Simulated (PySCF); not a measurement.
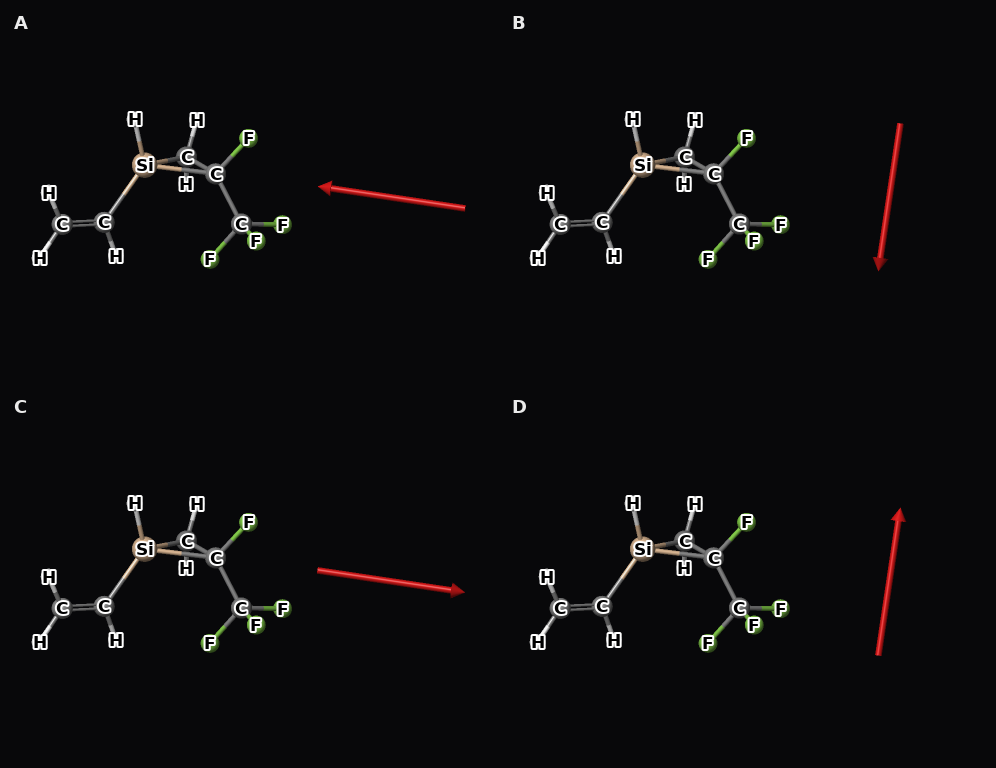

The same molecule four times, each with an arrow. The computed structure is the end point of a GFN2-xTB optimisation. No frequency run is at hand to confirm it as a minimum. Level of theory: PBE0/pcSseg-1, gas phase (PySCF 2.14.0).

Question: Which arrow points along the dipole moment, from the negative to the positive end?

Answer: A. The dipole moment is 3.87 D.

The geometry is semi-empirical. Around Si such bond lengths and angles can be off by a tenth of an ångström or more and by several degrees, and values that hang on the shape move with them.

The PBE0/pcSseg-1 NMR shielding run behind this (16 atoms in its input) took 67 s on one thread of Arm Neoverse N1, with a peak memory of 0.92 GiB. The host was shared with other jobs.
